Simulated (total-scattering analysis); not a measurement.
# Pair distribution function of liquid C

The sample is liquid C at 5000 K, 64 atoms in a periodic box. The method: ab initio molecular dynamics, DFT, PBE, plane waves, PAW, Langevin thermostat, no spin, fixed volume, run in the unnamed code. The density is 1.92 g/cm³, the mean pressure 4.8 GPa. All curves are averages over 0.8 ps. That is long enough for bond lengths and angles, too short for slow changes of the network. It starts from the last frame of a classical run.

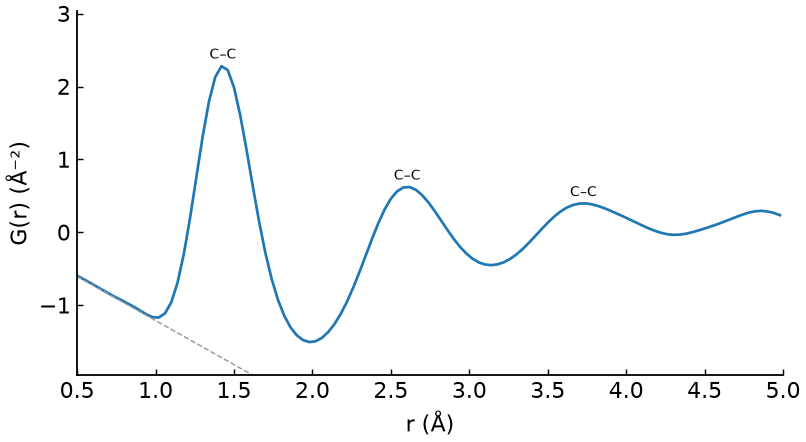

The first peak marks the nearest neighbours, whose g(r) is highest at 1.42 Å; up to the first minimum of g(r), at 1.96 Å, there are 2.8 of them. g(r) is still 0.3 there, so the count depends on where the shell is taken to end. Further peaks are lower, because the order fades with distance. The dashed line is −4πρ₀r, with 0.0963 atoms per Å³; G(r) runs along it at small r, where there are no pairs. The curve includes the broadening of a measurement up to Q = 20 Å⁻¹ with a Lorch window.

Unless a measurement is named, the values are calculated.

Run time: 68 min on 4 threads of Arm Neoverse V2, shared host (unnamed code, dynamics stopped short of 1567 steps, PBE, C, 64 atoms, k-mesh 1×1×1, cutoff 420 eV).
